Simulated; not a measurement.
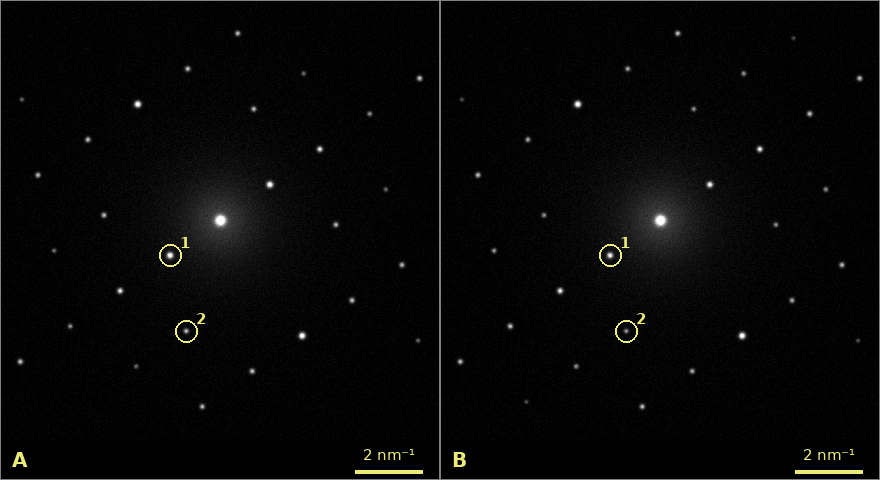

Kinematic electron diffraction patterns (120 kV, B = 0.5 Å², same scale) along [100] of the run's own cell, for the start and the end of one relaxation of CaCe2Si2 with DFT, PAW plane waves, r2scan. k mesh 6×6×6. The start is a generated model structure, and the relaxation ends in the nearest stationary point of its symmetry, not necessarily the ground state. Spot 1 is 0 0 -1 and spot 2 is 0 1 -1 in both.

Start structure:

```
CELL_PARAMETERS angstrom
0.00000 4.66701 0.00000
4.66701 0.00000 0.00000
2.33351 2.33351 -5.41244
ATOMIC_POSITIONS crystal
Ca 0.00000 0.00000 0.00000
Ce 0.75000 0.25000 0.50000
Ce 0.25000 0.75000 0.50000
Si 0.36200 0.36200 0.27600
Si 0.63800 0.63800 0.72400
```

Q: Which pattern belongs to the start structure, and which to the relaxed one?

A: A is the start: its cell gives d(1) = 5.412 Å, d(2) = 2.855 Å and an angle of 37.7°. The spot positions hardly differ, so the intensities decide: those computed from the start structure match A, and B is the relaxed structure.

Q: Name reflections whose intensity changes strongly on relaxation.

A: 0 0 3 goes from 8.6 to 24 % of the strongest spot; 0 1 -2 goes from 3.6 to 9.1 % of the strongest spot; 0 1 -1 goes from 18 to 8.2 % of the strongest spot.

Q: What did the relaxation do to the structure and the energy?

A: The cell was held fixed; with the mean shift removed, the atoms moved by up to 0.38 Å relative to the cell; the space group stayed I4/mmm (No. 139); the free energy fell by 390 meV an atom.

Time and hardware: the run behind this (5 atoms in its input) took 58 s of wall time on 2 threads of Intel Xeon Platinum 8488C (Sapphire Rapids), with a peak memory of 0.87 GiB. The command was `dft run input.yaml --threads 2 --pin off --max-ram 2560MiB --backend cpu --events-out ev --progress --plain --runs-dir out`. The host was shared, and the program was a development build.
